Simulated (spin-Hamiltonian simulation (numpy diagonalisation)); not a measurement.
# Simulated EPR of Ti³⁺

This powder spectrum is simulated, not measured: a spin Hamiltonian for Ti³⁺ with chosen parameters was diagonalised for many field directions at 9.5 GHz.

```
                    parameter                                                                 value
              electron spin S                                                                   1/2
              g along x, y, z                                                1.8980, 1.9034, 1.9621
  A(⁴⁷Ti) along x, y, z (MHz)                                                      26.1, 26.1, 68.5
                     isotopes                                                  natural (7.4 % ⁴⁷Ti)
           neighbouring atoms  6 × Si, 38.7 MHz (isotropic) and a dipolar part of 0.940 MHz to ²⁹Si
    microwave frequency (GHz)                                                                   9.5
line width, peak to peak (mT)                                                                   0.8
```

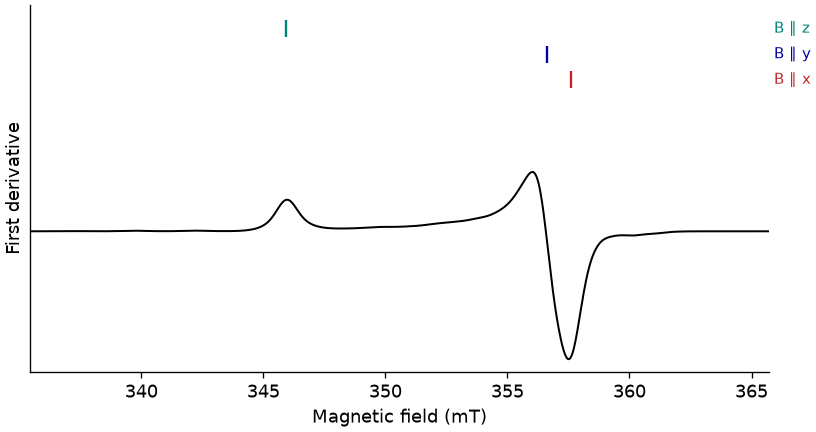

The marks above the curve show where single crystallites absorb with the field along the named axis, hyperfine splitting left out. The main signal is spread out because g depends on direction. It starts near 345.9 mT, where crystallites with the axis of largest g (1.9621) along the field absorb, and ends near 357.6 mT (g = 1.8980). Only 7.4 % of Ti atoms are ⁴⁷Ti and 5.4 % are ⁴⁹Ti; the others have no nuclear spin. The weak lines on both sides come from these two isotopes. Only 4.7 % of Si atoms are ²⁹Si, so the six neighbouring Si atoms add no more than weak satellites.
